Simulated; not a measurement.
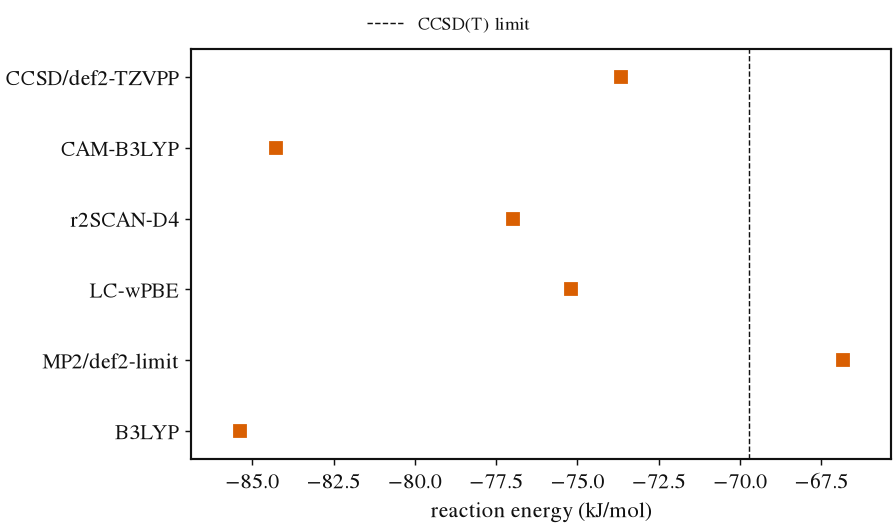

Electronic reaction energy of SiAsNH₆ ([SiH3]N[AsH2]) + HF (F) → SiH₃F (F[SiH3]) + AsNH₄ (N[AsH2]) (SMILES in brackets) at several levels (functionals in def2-TZVPP unless a basis is named), isolated molecules at PBE0-D4 triple-zeta geometries, minima by their frequencies, no zero-point or thermal terms. The line is frozen-core CCSD(T) at the basis limit (MP2 extrapolated from triple and quadruple zeta, plus CCSD(T) less MP2 in a smaller set). No dispersion term is added to CAM-B3LYP, LC-wPBE and B3LYP. The distance of CCSD/def2-TZVPP to the limit includes basis error.

Q: What do zero-point energy and temperature add?

A: Zero-point change 7.7 kJ/mol; at 298.15 K and 1 bar the CCSD(T) limit plus thermal terms gives an enthalpy of reaction of −66.1 and a free energy of −66.1 kJ/mol (harmonic PBE0-D4 modes, ideal gas).

Q: What range do the values span, the line included?

A: From −85.4 kJ/mol (B3LYP) to −66.8 kJ/mol (MP2/def2-limit).

Caveats: no scalar relativity up to krypton; outer-core shells are correlated without core-valence functions, which makes the correlated values less sure.
